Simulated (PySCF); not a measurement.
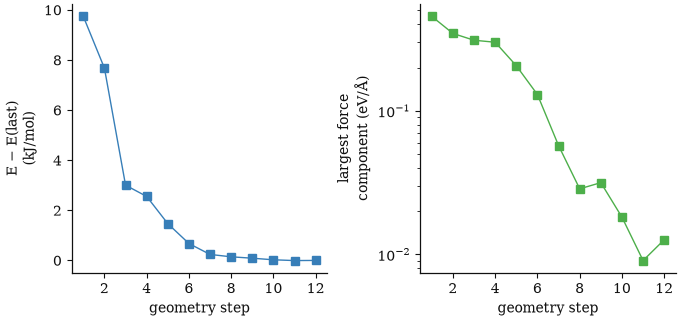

History of a geometry optimisation. The start has point group Cs, which is kept. A held symmetry can leave a saddle point.

The run: CeSH2 molecule, by PySCF, RKS-based PBE, Ce def2-SVP with ECP28, S def2-SVP, H def2-SVP; non-relativistic Hamiltonian with scalar-relativistic core potentials; density fitting.

Q: How did it end, and what did it gain?

A: The optimisation met its thresholds at geometry 12, counting the start as the first. The energy fell by about 9.7 kJ/mol from the first step to the last. The largest force component goes from about 0.45 eV/Å at the start to 0.013 eV/Å at the end.

Q: By which step was nine tenths of the energy gained?

A: By step 6 of 12.

Run time: the PySCF run behind this (4 atoms in its input) took 86 s (wall time) on 2 threads of Intel Xeon 6975P-C (Granite Rapids). The host was shared with other jobs.
